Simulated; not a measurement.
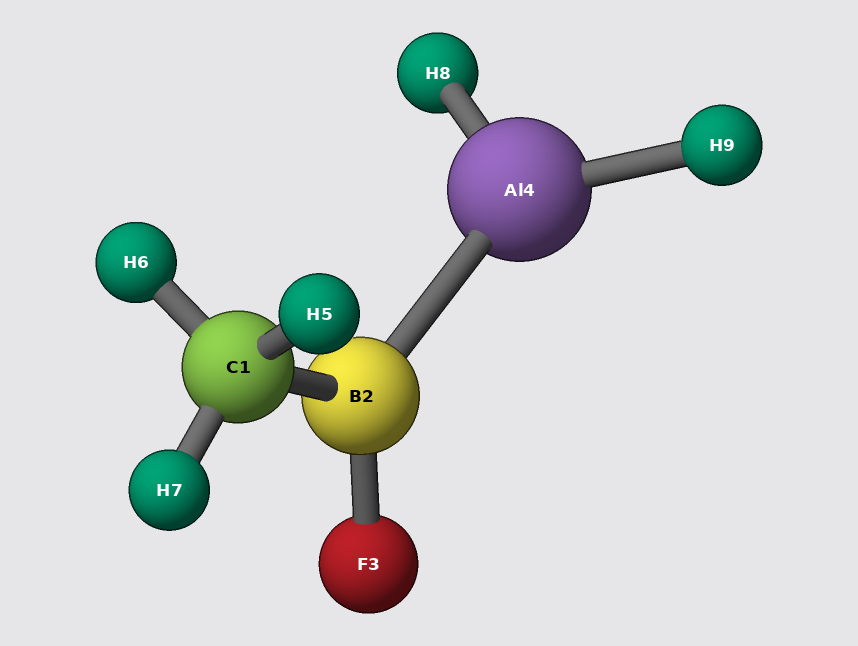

The questions are on Mulliken charges. The computed structure is the end point of a PBE0-D4/def2-TZVP optimisation. No frequency run is at hand to confirm it as a minimum. Properties computed with RKS PBE0-D4/def2-TZVP.

### Which atom carries the highest charge (most positive or least negative)?

B2 (0.24 e).

### And the lowest?

C1 (−0.45 e).

List the Mulliken charges.

```csv
atom,value (e)
C1,−0.45
B2,0.24
F3,−0.22
Al4,0.19
H5,0.15
H6,0.15
H7,0.14
H8,−0.10
H9,−0.10
```

Mulliken values depend strongly on the basis set and can even reverse the polarity of a bond.

The PBE0-D4/def2-TZVP run behind this (9 atoms in its input) took 20 s (wall time) on 2 threads of Arm Neoverse V2. The host was shared, so the time is rough. The program was a development build.
